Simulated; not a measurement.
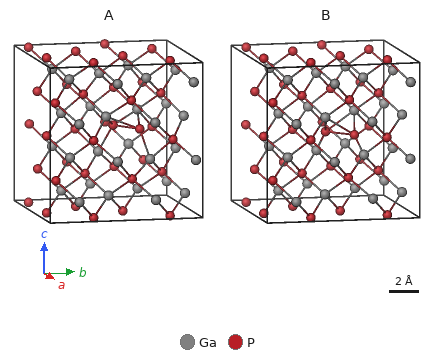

Two geometries of a defect cell of composition Ga₃₂P₃₃ (cell charge −3), drawn at one scale. One is the start of a relaxation, the other its converged end. Style: ball-and-stick. Shown: the cell of the calculation (origin shifted), slightly off an axis.

Computed with DFT, PBEsol, PAW, plane waves. (plane-wave cutoff 420 eV; k-point mesh 1 × 1 × 1; mesh shifted by (0.25, 0.25, 0.25); no spin polarisation; atoms relaxed in a fixed cell; force threshold 0.03 eV/Å; at most 80 steps)

Which geometry has the lower energy?

Answer. Structure A is the relaxed one. After 10 geometry steps the energy has fallen by 17.287 eV per cell of the calculation. The largest force component goes from 35 to 0.023 eV/Å. The atom that moves furthest is a P atom (0.61 Å along [1 1 2]). By element the largest moves are P 0.61 Å, Ga 0.38 Å. The cell stays as it was. Some distances before and after: Ga–P 1.539 → 2.292 Å, Ga–P 1.555 → 2.207 Å, P–P 2.684 → 3.149 Å, Ga–P 2.632 → 2.334 Å. Bond angles that change, for instance: Ga–P–Ga 94.9° → 121.8°, P–Ga–P 130.5° → 114.5°, P–Ga–P 131.7° → 115.7°. The run took 14 s on 1 × NVIDIA GB300 Max-Q with 8 threads of Arm Neoverse-V2, peak memory 1.9 GiB.

Limits of the set-up: the cell is charged, on a uniform background, and energies carry no finite-size correction.
